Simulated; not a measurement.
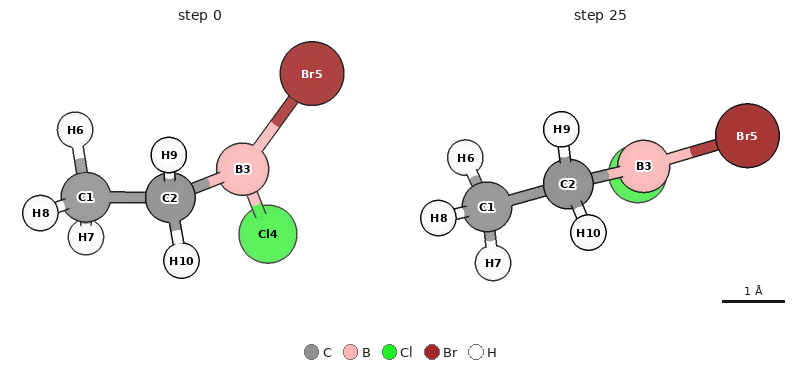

The structure of C$_{2}$H$_{5}$BBrCl (coarse preliminary run) before (left) and after (right) a relaxation, at one scale.

Style: ball-and-stick. Shown from a free direction.

The start comes from a force field.

All numbers below come from RKS PBE-D4/def2-SVP.

Input
```yaml
crystal:
  periodic: [false, false, false]
  atoms:
    - {symbol: C, position_ang: [-0.262200, -0.975800, 0.780800]}
    - {symbol: C, position_ang: [0.567900, 0.176900, 0.208000]}
    - {symbol: B, position_ang: [-0.138000, 0.879300, -1.069200]}
    - {symbol: Cl, position_ang: [-0.319600, -0.070400, -2.608600]}
    - {symbol: Br, position_ang: [-0.554300, 2.819300, -1.022200]}
    - {symbol: H, position_ang: [-1.296400, -0.508400, 1.081900]}
    - {symbol: H, position_ang: [-0.438400, -1.726000, 0.014400]}
    - {symbol: H, position_ang: [0.221200, -1.364800, 1.648900]}
    - {symbol: H, position_ang: [0.747600, 0.958900, 1.040100]}
    - {symbol: H, position_ang: [1.555300, -0.240300, -0.071200]}
basis:
  gaussian: {orbitals: def2-SVP}
hamiltonian: {xc: pbe, dispersion: d4}
relax: {f_tol: 0.03, max_steps: 200}
```

What changed between the two?

Answer. The energy falls by 33.8 kJ/mol in 23 accepted moves (25 points after the start). Largest force component: 2.2 eV/Å at the start, 0.011 eV/Å at the end. The line search rejected the trial steps at points 10, 24 of the run, counted from 0. The largest move after the best rigid fit is that of Br5, 1.22 Å. Largest moves by element: Br 1.22 Å, Cl 1.14 Å, H 0.59 Å, C 0.22 Å, B 0.07 Å. Some distances before and after: C1–H6 1.174 → 1.109 Å, B3–Cl4 1.818 → 1.762 Å, B3–Br5 1.985 → 1.931 Å, C2–B3 1.620 → 1.568 Å. Among the angles between lasting bonds that change: H7–C1–H8 113.3° → 107.7°, C2–C1–H6 105.9° → 111.5°, C1–C2–B3 112.7° → 117.8°. Among other motions, groups turn about C2–B3 by about 60°.

Run time: the run behind this (10 atoms in its input) needed 36 s of wall time on 4 threads (processor not recorded). The program was a development build.
